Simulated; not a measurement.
MoS2 (2H monolayer), computed twice by G0W0.

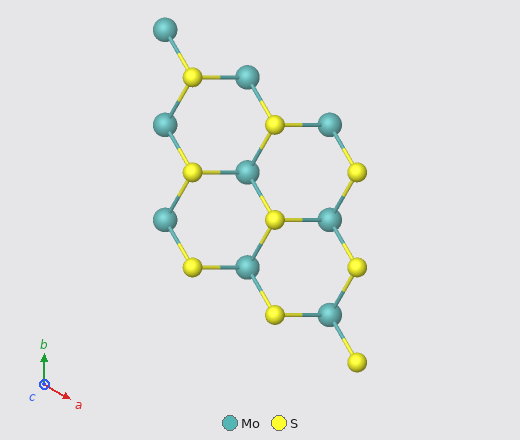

The structure (molybdenum teal, sulfur yellow). 3×3×1 cells are drawn.

The cell holds 3 atoms: 1 Mo and 2 S. Its edges and angles: a = 3.154 Å, b = 3.154 Å, c = 29.500 Å, α = 90.0°, β = 90.0°, γ = 120.0°. Vacuum lies along c.

```
Mo S
1.0
     3.15399    0.00000    0.00000
    -1.57699    2.73143    0.00000
     0.00000    0.00000   29.50000
Mo S
1 2
Direct
  0.33333 0.66667 0.50000
  0.66667 0.33333 0.55314
  0.66667 0.33333 0.44686
```

The structure was relaxed with PBE-D3(BJ). The runs that relaxed it are not among those shown. PAW set soft_2, made with PBE.

The first (start PBE, 9×9×1 mesh, 337 empty bands, screening to 70 eV; 1 × NVIDIA H100 80GB HBM3 (shared by 6 runs) with 3 threads of AMD EPYC 7R13 (Zen 3), shared host) gave, on its mesh: starting gap 1.78 eV, G0W0 gap 2.53 eV, mean of 1 + 4πα/V (set by the cell height) 2.98, 97 s.

Q: The second changes empty bands from 337 to 135 and screening cutoff (eV) from 70.0 to 38. What does it give?

It gave: starting gap 1.78 eV, G0W0 gap 2.55 eV, mean of 1 + 4πα/V (set by the cell height) 2.99, 23 s. The G0W0 gap moves by +0.02 eV, +0.00 eV from the start and +0.02 eV from the correction. Σc changes by +0.34 eV at the valence top and +0.36 eV at the conduction bottom, and Σx − Vxc between them by +0.00 eV.

Limits: not at the basis limit; coarse mesh for a sheet; no spin-orbit coupling.

[Paths, hosts, dates, memory and timing lines, banners, echoed tables and standing remarks are left out of the program output.]

[Logs are printed without paths, hosts, clocks, repeated set-up lines and the standing remarks that a program may print on its own settings, such as how far it seeks lower states.]

[Runs of the session that timed out or met a known fault of the program may be left out.]

[Cells called generated may have been cut or substituted from an entry of the Crystallography Open Database or the Materials Project.]

[Hosts, paths, dates, database ids (printed as entryN), source tags and the programs' standing remarks are cut or masked in the printed files.]
